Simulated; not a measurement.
# F$_{3}$H$_{2}$PSi (SMILES F[Si](F)(F)P): what the fields show

```xyz
7

F    -0.9818   -1.6626   -3.2556
F    -0.1681   -1.9039   -0.7948
F     1.4994   -1.1143   -2.6312
P    -0.5831    1.1637   -1.8376
Si   -0.0350   -0.9884   -2.1272
H    -1.7733    0.7766   -1.1223
H     0.2033    1.2136   -0.6304
```

Geometry: PBE-D3(BJ)/def2-SVP.

Theory: isolated molecule in a Gaussian basis; Kohn-Sham density functional theory, functional PBE0.

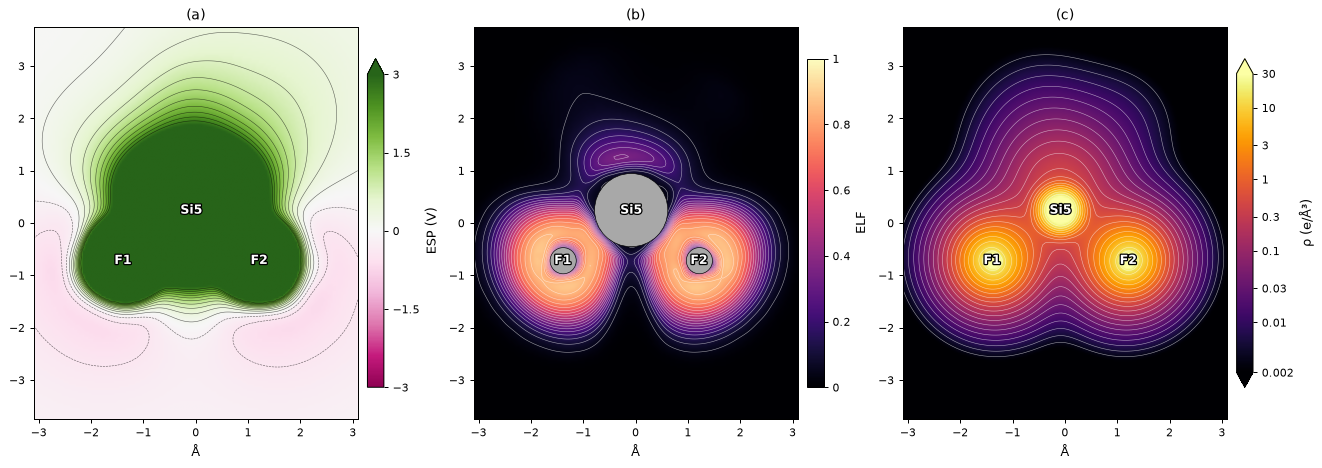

Figure 1. (a) molecular electrostatic potential; (b) electron localisation function; (c) total electron density on the plane of atoms F1, Si5 and F2. Grey discs cover the atomic cores in the ELF map.

**Read the bonding off the picture.**

Atoms in the plane: F and Si.
Si–F (1.62 Å): ρ is about 1.1 e/Å³ halfway; the ELF peaks at about 0.85 in the valence shell of F, 0.6 Å from its nucleus, and is about 0.55 at the midpoint.
The ELF also peaks beside F2 and F1, away from the bonds: lone-pair regions.
In this plane, outside the dense part of the molecule, the potential is most negative (−0.7 V) near F2.

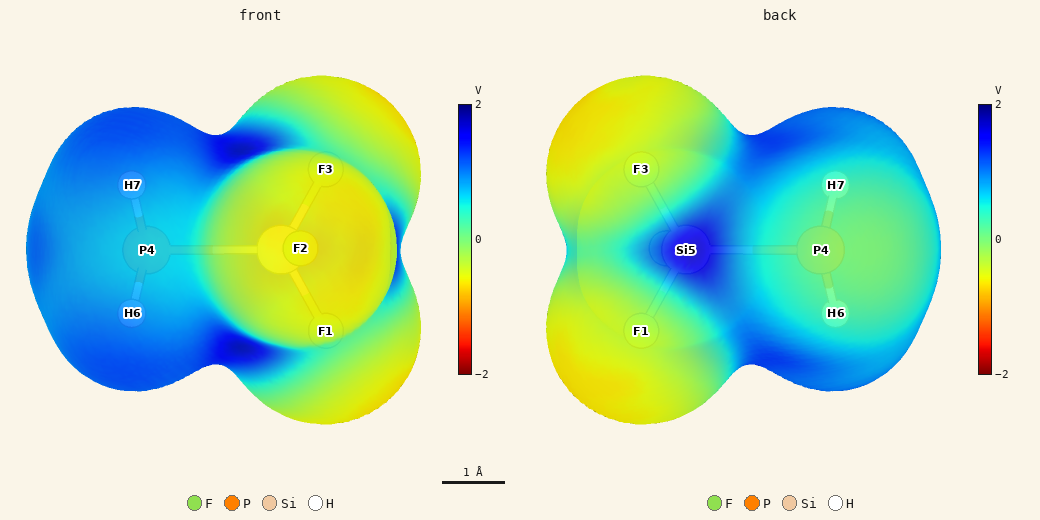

Figure 2. The molecular electrostatic potential painted on the density surface at 0.002 e/bohr³, seen from the front and from behind; the colour scale runs from red (negative) to blue (positive).

**Which sites attract a positive test charge, and which a negative one?**

A positive charge is drawn to the negative regions and a negative charge to the positive ones. The most negative region (about −0.7 V) lies over F1, F2 and F3, the most positive (about +1.7 V) over Si5.

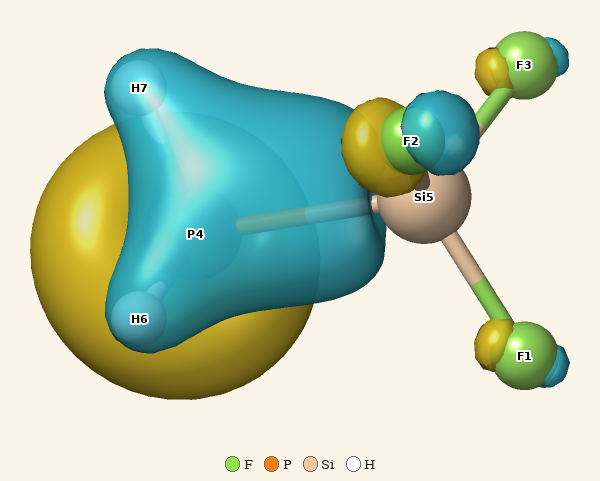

Figure 3. The HOMO at ±0.15 Å⁻³ᐟ² (yellow and cyan are the two phases), seen at a tilt.

**Describe this orbital and give its energy.**

By Hirshfeld shares it lies mainly on P4 (about 75 %) and Si5 (about 10 %); largely a lone pair of P4. Its energy is −8.78 eV.

The run behind this (7 atoms in its input) took 8.1 s (wall time) on one thread of Intel Xeon 6975P-C (Granite Rapids). The command was `dft run input.yaml --threads 1 --pin off --max-ram 2610MiB --events-out events.jsonl --progress --plain --runs-dir runs`. The host was shared, so the time is rough. The program was a development build.
